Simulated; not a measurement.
# CH2GaN: what the fields show

The calculation's input:

```
crystal:
  periodic: [false, false, false]
  atoms:
    - {symbol: C, position_ang: [-0.271379, -1.078997, 0.443532]}
    - {symbol: N, position_ang: [0.557342, -0.530912, 1.028872]}
    - {symbol: Ga, position_ang: [-0.197278, 1.184506, -1.141366]}
    - {symbol: H, position_ang: [-1.028632, -1.676278, -0.020042]}
    - {symbol: H, position_ang: [0.989946, 2.027981, -0.352396]}
basis:
  gaussian: {orbitals: def2-TZVPP}
hamiltonian: {xc: pbe0, dispersion: d4}
output: {orbitals: {seedname: orbitals}}
```

Launched as:

```sh
dft run in.yaml --threads 2 --pin off --events-out ev --progress --plain --max-ram 4352MiB
```

Geometry: PBE0-D4/def2-TZVP; at this geometry the atoms fall into two loosely joined parts.

These are results of RKS PBE0-D4/def2-TZVPP, not measurements.

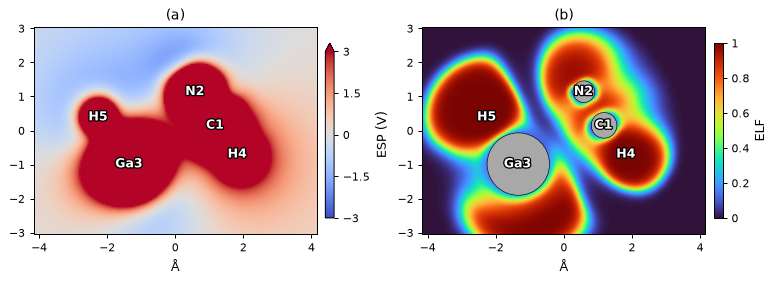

Figure 1. (a) electrostatic potential; (b) electron localisation function on the molecular plane. Grey discs cover the atomic cores in the ELF map.

Interpret the plot.

- The plane passes through C, N, Ga and H nuclei.
- C–N (1.15 Å): the ELF peaks at about 0.85 between the atoms: a short, multiple covalent bond.
- C–H (1.07 Å): the ELF climbs to about 1 towards the hydrogen, as it does in any bond to H: an ordinary covalent bond to hydrogen.
- Ga–H (1.66 Å): the ELF climbs to about 1 towards the hydrogen.
- The ELF also peaks beside N2, away from the bonds: lone-pair regions.
- In this plane, outside the dense part of the molecule, the potential is most negative (−1.7 V) near N2.

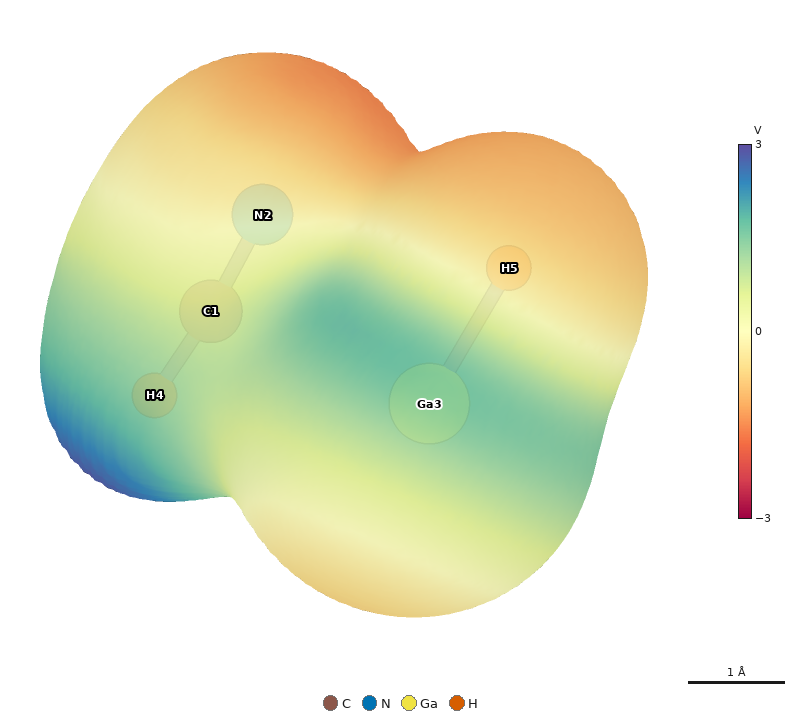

Figure 2. The molecular electrostatic potential painted on the density surface at 0.002 e/bohr³, seen at a tilt; red is negative and blue positive.

Where is the surface potential most negative and most positive?

The most negative region (about −1.5 V) lies over N2, the most positive (about +2.9 V) over H4. N2 is a likely acceptor of a hydrogen bond.

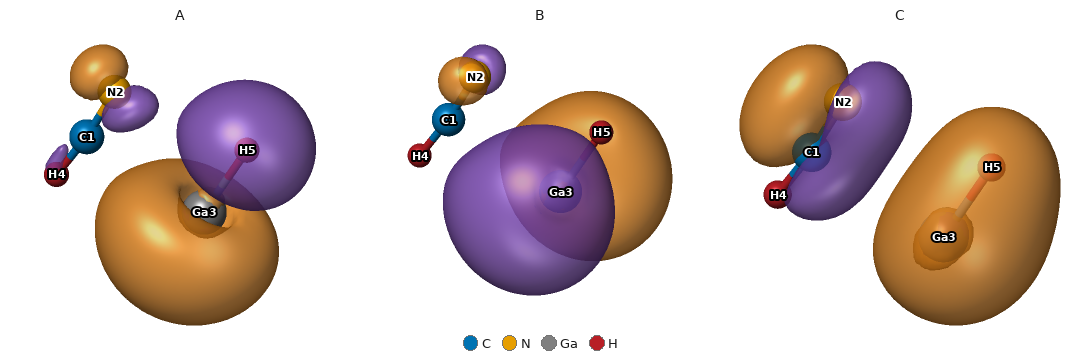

Figure 3. Three frontier orbitals at ±0.08 Å⁻³ᐟ² (orange and purple are the two phases), in no order.

Order the three orbitals by energy and name them.

C is the HOMO−1 (−9.93 eV). Its weight (Hirshfeld) is mainly on Ga3 (about 45 %), H5 (about 20 %), N2 (about 20 %) and C1 (about 15 %); it is symmetric in the molecular plane (an in-plane orbital: σ, lone-pair or in-plane π type). A is the HOMO (−5.83 eV). It lies mainly on Ga3 (about 65 %) and H5 (about 25 %); it is symmetric in the molecular plane (an in-plane orbital: σ, lone-pair or in-plane π type). B is the LUMO (−1.57 eV). By Hirshfeld shares it lies mainly on Ga3 (about 90 %); it changes sign across the molecular plane (π type).

What is the HOMO–LUMO gap?

4.26 eV between the orbital energies.

Run time: the PBE0-D4/def2-TZVPP single point behind this (5 atoms in its input) took 1.4 s on 2 threads of Arm Neoverse V1. The host was shared with other jobs. The program was a development build.
